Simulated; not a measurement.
# Barriers and T(E) in SiC/MgB2, part 3 of 5

Is SiC/MgB2 a contact for electrons or for holes? The semiconductor is SiC zinc blende(111), undoped, with its far face capped by hydrogen, and the metal is MgB2 AlB2(0001), in direct contact. After relaxation the nearest pair at the metal is Mg–Si at 3.01 Å, at a slant. The common net has a side of 3.097 Å, which strains the semiconductor by +0.0 % and the metal by +0.9 %, against typed lattice constants near PBE's. The first steps treat the bulk crystals alone.

PBE DFT, plane waves, PAW files (the session's first sound run).

So far. Step 4 (Relaxing the interfaces): The largest force component on a free atom ends at 0.021 eV/Å. At one or more of this run's solves the program warned of density in the dipole ramp over its bound, where dipole, forces and levels can be off.

### Step 5. T(E) from the semiconductor into the metal, atomic planes in the barrier 6, gap between the electrodes 10.03 Å

This step: PBE DFT, plane waves, PAW files; ballistic transmission by layer matching between semi-infinite leads.

System of this step: SiC/MgB2. The cell holds 49 atoms: 13 C, 13 Si, 8 Mg, 14 B and 1 H. Its edges and angles: a = 3.097 Å, b = 3.097 Å, c = 87.097 Å, α = 90.0°, β = 90.0°, γ = 120.0°. Regions: left electrode, 20 atoms (10 C and 10 Si); barrier, 6 atoms (3 C and 3 Si); right electrode, 22 atoms (8 Mg and 14 B). Vacuum lies along c.

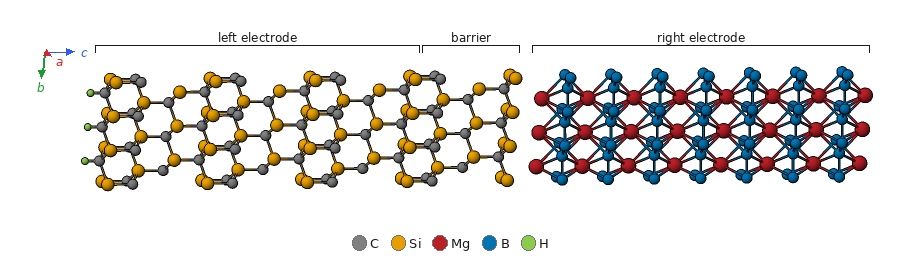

The cell of this step (carbon grey, silicon orange, magnesium red, boron blue, hydrogen green). Bonds to atoms that aren't drawn are left out. 1×3×1 cells are drawn. Some periodic images of atoms are drawn too.

The semiconductor is one lead and the metal the other. The lead's open channels mark its band edges against the Fermi level.

File input.yaml:

```yaml
crystal:
  lattice:
    - [3.097, 0.0, 0.0]
    - [-1.5485, 2.6820806755, 0.0]
    - [0.0, 0.0, 87.0974358551]
  atoms:
    - { symbol: C, position: [0.66666667, 0.33333333, 0.1733690533] }
    - { symbol: Si, position: [0.0, 0.0, 0.1806265498] }
    - { symbol: C, position: [0.0, 0.0, 0.2024017384] }
    - { symbol: Si, position: [0.33333333, 0.66666667, 0.2096592349] }
    - { symbol: C, position: [0.33333333, 0.66666667, 0.2314344236] }
    - { symbol: Si, position: [0.66666667, 0.33333333, 0.2386919201] }
    - { symbol: C, position: [0.66666667, 0.33333333, 0.2604671087] }
    - { symbol: Si, position: [0.0, 0.0, 0.2677246052] }
    - { symbol: C, position: [0.0, 0.0, 0.2894997938] }
    - { symbol: Si, position: [0.33333333, 0.66666667, 0.2967572903] }
    - { symbol: C, position: [0.33333333, 0.66666667, 0.318532479] }
    - { symbol: Si, position: [0.66666667, 0.33333333, 0.3257899755] }
    - { symbol: C, position: [0.66666667, 0.33333333, 0.3475651641] }
    - { symbol: Si, position: [0.0, 0.0, 0.3548226606] }
    - { symbol: C, position: [0.0, 0.0, 0.3765978492] }
    - { symbol: Si, position: [0.33333333, 0.66666667, 0.3838553457] }
    - { symbol: C, position: [0.33333333, 0.66666667, 0.4056305343] }
    - { symbol: Si, position: [0.66666667, 0.33333333, 0.4128880308] }
    - { symbol: C, position: [0.66666667, 0.33333333, 0.4346514232] }
    - { symbol: Si, position: [0.0, 0.0, 0.4419142092] }
    - { symbol: C, position: [0.0, 0.0, 0.4636779303] }
    - { symbol: Si, position: [0.33333333, 0.66666667, 0.4709414983] }
    - { symbol: C, position: [0.33333333, 0.66666667, 0.4927112631] }
    - { symbol: Si, position: [0.66666667, 0.33333333, 0.4999541969] }
    - { symbol: C, position: [0.66666667, 0.33333333, 0.5217042485] }
    - { symbol: Si, position: [0.0, 0.0, 0.5292875275] }
    - { symbol: Mg, position: [0.33333333, 0.66666667, 0.5570749195] }
    - { symbol: B, position: [0.66666667, 0.33333333, 0.5771103094] }
    - { symbol: B, position: [0.0, 0.0, 0.5772389184] }
    - { symbol: Mg, position: [0.33333333, 0.66666667, 0.5972029525] }
    - { symbol: B, position: [0.66666667, 0.33333333, 0.6173744131] }
    - { symbol: B, position: [0.0, 0.0, 0.6173744131] }
    - { symbol: Mg, position: [0.33333333, 0.66666667, 0.6375458738] }
    - { symbol: B, position: [0.66666667, 0.33333333, 0.6577173344] }
    - { symbol: B, position: [0.0, 0.0, 0.6577173344] }
    - { symbol: Mg, position: [0.33333333, 0.66666667, 0.6778887951] }
    - { symbol: B, position: [0.66666667, 0.33333333, 0.6980602558] }
    - { symbol: B, position: [0.0, 0.0, 0.6980602558] }
    - { symbol: Mg, position: [0.33333333, 0.66666667, 0.7182317164] }
    - { symbol: B, position: [0.66666667, 0.33333333, 0.7384031771] }
    - { symbol: B, position: [0.0, 0.0, 0.7384031771] }
    - { symbol: Mg, position: [0.33333333, 0.66666667, 0.7585746377] }
    - { symbol: B, position: [0.66666667, 0.33333333, 0.7787460984] }
    - { symbol: B, position: [0.0, 0.0, 0.7787460984] }
    - { symbol: Mg, position: [0.33333333, 0.66666667, 0.7989175591] }
    - { symbol: B, position: [0.66666667, 0.33333333, 0.8190890197] }
    - { symbol: B, position: [0.0, 0.0, 0.8190890197] }
    - { symbol: Mg, position: [0.33333333, 0.66666667, 0.8392604804] }
    - { symbol: H, position: [0.66666667, 0.33333333, 0.1607395196] }
kpoints:
  mp_grid: { grid: [12, 12, 1] }
scf:
  occupations: { method: fermi_dirac, width: 0.1 }
  max_iter: 150
hamiltonian:
  xc: pbe
efield:
  axis: 3
  dipole_correction: true
output:
  transmission:
    kmesh: [18, 18]
    e_range: [-2.5, 2.5]
    de: 0.05
    leads: [[8, 10], [36, 39]]
  dos: { projected: true, e_range: [-6, 5], de: 0.05 }
  write_potential: true
  write_density: true
  volumetric_format: npy
  elf: true
```

Started as:

```sh
$ dft run input.yaml --threads 4 --pin off --max-ram 12288MiB --backend cpu --events-out ev --progress --plain --runs-dir out
```

Numbers of over 12 decimals in the logs are rounded to 6 here.

What it wrote:

```text
[...]
Crystal: 49 atoms, lattice volume = 723.466 Å³
Basis set: ecut = 420 eV, 14067 PW (Γ)
Bands: 163, of which v1, the nominal top of the filled ones, is band 114 counted from 1 (113 counted from 0)
Symmetry: 6 space group operations
[...]
k-points: 19 of 144 (time reversal used)
[...]
SCF iter   1: F=—  HF=-29124.187660 eV  |F-HF|=—  |Δ(HF+E_count)|=         —  Δρ=2.84e-3  dr2=3.20e0  ethr=1.77e-3  p=-0.079 e·Å  D=-1.99e-2 V/Å  ΔV_dip=1.73 eV  dr2_dipole=7.86e-1  V_vac-E_F(+/−)=3.72/1.99 eV  ⟨swp⟩=8.2  Hψ=16053  notcnv=0  defer=361
[...]
SCF iter  14: F=-29124.085695 eV  HF=-29124.085695 eV  |F-HF|=9.78e-8  |Δ(HF+E_count)|=   9.11e-9  Δρ=1.36e-6  dr2=8.43e-8  ethr=4.41e-11  p=-0.025 e·Å  D=-6.32e-3 V/Å  ΔV_dip=0.55 eV  dr2_dipole=2.87e-8  V_vac-E_F(+/−)=4.25/3.70 eV  ⟨swp⟩=22.3  Hψ=18906  notcnv=0
SCF 1 converged in 14 iterations: F = -29124.085695 eV  dr2 = 8.43e-8
[...]
transmission: 203 of 1998 steps passed
transmission: 403 of 1998 steps passed
[...]
transmission: 1998 of 1998 steps passed
WARN: The output density's exchange-correlation potential varies sharply where the density is thin. Do not read a vacuum level from v_tot or v_xc, or from such a field of the output density. On a cell that repeats whose density bears no net charge and no dipole along the vacuum's axis use v_es (v_loc + v_h of the components); under efield.dipole_correction with no amplitude use v_es + v_field, which holds any externa [...]
SCF converged after 14 iterations
Free energy (F): -29124.085695 eV
[...]
Internal energy: -29123.896813 eV  (E = F + TS)
E sigma→0 (E₀):  -29123.991254 eV
Entropy (-TS):   -0.188882 eV (-3.855 meV/atom)
Fermi energy:    5.245475 eV
Dipole field:    D = -0.006441 V/Å  (p = -0.025750 e·Å, saw-weighted, corrected)
Work function:   Φ+ = 4.2542 eV   Φ− = 3.6933 eV
[...]
--- Band table (eV; the first three rows and the last of 19) ---
  k-point 0: bands = [... 110 lower, 5.9158, 5.9158, 5.9677, 5.9677, 7.3393, 7.9482, 8.2205, 8.5640, ... 45 higher]
  k-point 1: bands = [... 110 lower, 5.4570, 5.5486, 5.6245, 5.6748, 7.4397, 8.0440, 8.3449, 8.6635, ... 45 higher]
  k-point 2: bands = [... 110 lower, 4.8278, 4.9152, 4.9869, 5.0345, 7.7399, 8.3108, 8.6991, 8.9373, ... 45 higher]
  k-point 18: bands = [... 110 lower, 4.0710, 4.4131, 4.6522, 4.9401, 5.3548, 5.5453, 6.1005, 6.2256, ... 45 higher]
--- Transmission ---
  basis      : 73 plane waves across, 54 finite elements along
  points     : 37, standing for a mesh of 18 x 18
  energies   : 101 from -2.500000 to 2.500000 eV about the Fermi level, 0.050000 eV apart; the leads are filled to 0.000000 eV, and channels, transmission and decay are at 0.000000 eV
  crystal 0  : C1Si1, at the sites [8, 10], period 2.5287 Å, over 31.61 Å; its Hamiltonian steps by up to 12.3 meV
    offset         : up to 0.0000 Å between an atom of the period and one for which it stands
    channels       : 0.000000e0 a spin
    conductance    : none, the energies end too early or step too widely for 300 K: set another output.transmission.e_range or a lower de, or, where they end at an eighth of basis.ecutwfc, a higher one
    slowest decay  : 0.1530 /Å at (0.0000, 0.0000)
  crystal 1  : B2Mg1, at the sites [36, 39], period 3.5138 Å, over 22.25 Å; its Hamiltonian steps by up to 18.0 meV
[...]
channels       : 7.901235e-1 a spin
[...]
slowest decay  : 0.1123 /Å at (0.3333, 0.1111)
  junction   : crystal 0 to crystal 1, 31.54 to 59.34 Å
    transmission   : 0.000000e0 a spin
[...]
```

Elapsed: 2.8 min, on 4 threads of Intel Xeon Platinum 8488C (Sapphire Rapids), shared host; peak memory 4 GiB; 11 min of CPU time.

This step gave:

```
free energy                                         : -29124.0857 eV
Fermi energy                                        : 5.245 eV
level to which the leads are filled                 : 0 eV from the Fermi level
transmission at the Fermi level (a spin, zone mean) : 0
channels of the lower lead                          : 0
channels of the upper lead                          : 0.7901
potential step in the lower lead                    : 12.3 meV
potential step in the upper lead                    : 18 meV
work function, upper face                           : 4.254 eV
work function, lower face                           : 3.693 eV
dipole moment                                       : -0.02575 e·Å
dipole field                                        : -0.006441 V/Å
```

One spin. The transmission, zone mean by energy, zero at the Fermi level:

| energy (eV) | transmission, zone mean |
| --- | --- |
| -2.500 | 0.392 |
| -2.000 | 0.249 |
| -1.500 | 0.115 |
| -1.000 | 0.00116 |
| -0.500 | 0 |
| 0.000 | 0 |
| 0.500 | 0 |
| 1.000 | 1.8e-4 |
| 1.500 | 0.0909 |
| 2.000 | 0.234 |
| 2.300 | 0.272 |
| 2.500 | 0.269 |

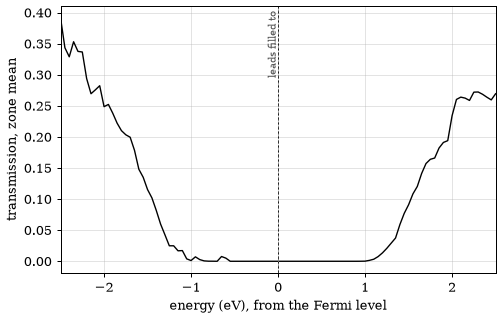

Transmission, zone mean, plotted against energy.

One spin. Open channels, zone mean against energy, zero at the Fermi level:

```csv
energy (eV),lower lead,upper lead
-2.5000,1.63,1.08
-2.2500,1.69,1.06
-2.0000,1.52,0.926
-1.7500,1.37,0.855
-1.5000,1.05,0.855
-1.2500,0.731,0.762
-1.0000,0.472,0.827
-0.7500,0.287,0.920
-0.5000,0.0648,0.809
-0.2500,0,0.827
0.0000,0,0.790
0.2500,0,0.735
0.5000,0,0.620
0.7500,0,0.577
1.0000,0.00926,0.596
1.2500,0.0648,0.614
1.5000,0.120,0.596
1.7500,0.176,0.633
2.0000,0.306,0.716
2.2500,0.343,0.772
2.5000,0.398,0.827
```

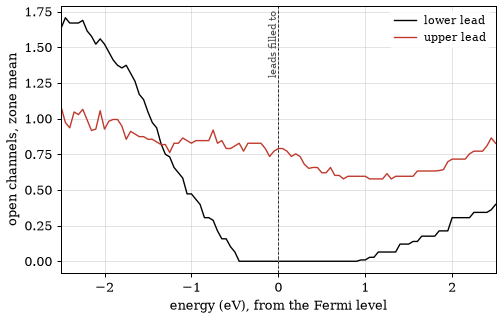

Open channels, zone mean against energy.

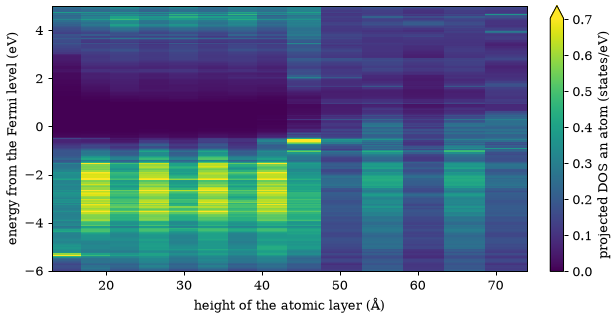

Projected DOS an atom over height of the atomic layer and energy from the Fermi level. Layers: H C Si C Si C Si C Si C Si C Si C Si C Si C Si C Si C Si C Si C Si Mg B2 Mg B2 Mg B2 Mg B2 Mg B2 Mg B2 Mg B2 Mg; projections on atoms miss part of the total, and the computed bands can run out at the top of the range; a column is the mean of 3 neighbouring layers, the last of those left over.

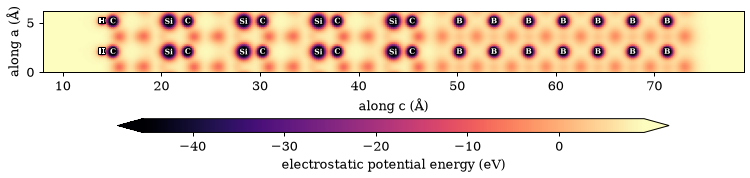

Electrostatic potential energy in the ca plane at fractional y = 0.333, with atoms of C and Si and B and H within 0.2 Å of it. With pseudopotentials it is smooth inside the atoms' cores, unlike the true potential. The far vacuum is left out of the map.

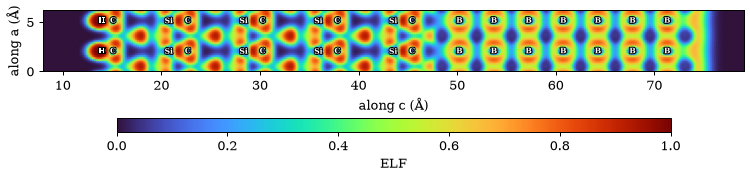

ELF in the ca plane at fractional y = 0.333, with atoms of C and Si and B and H within 0.2 Å of it. It is the smooth field of the valence electrons, not physical close to the nuclei. The far vacuum is left out of the map.

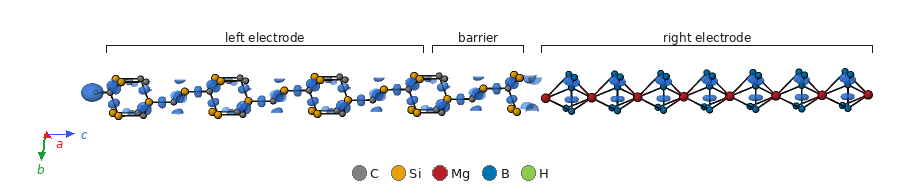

Surface of ELF = 0.85. Bonds to atoms that aren't drawn are left out. H lies hidden behind other atoms in this view.

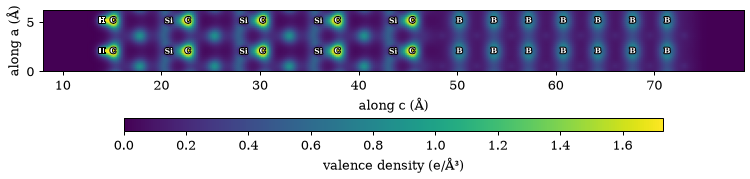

Valence density in the ca plane at fractional y = 0.333, with atoms of C and Si and B and H within 0.2 Å of it. It is the smooth field of the valence electrons, not physical close to the nuclei. The far vacuum is left out of the map.

The semiconductor's channels close between -0.50 and +0.95 eV. In the worse lead the potential repeats within 18 meV, which the program lets pass.

[end of part 3 of 5]

[Logs are printed without paths, hosts, clocks, repeated set-up lines and the standing remarks that a program may print on its own settings, such as how far it seeks lower states.]

[Hosts, paths, dates, database ids (printed as entryN), source tags and the programs' standing remarks are cut or masked in the printed files.]
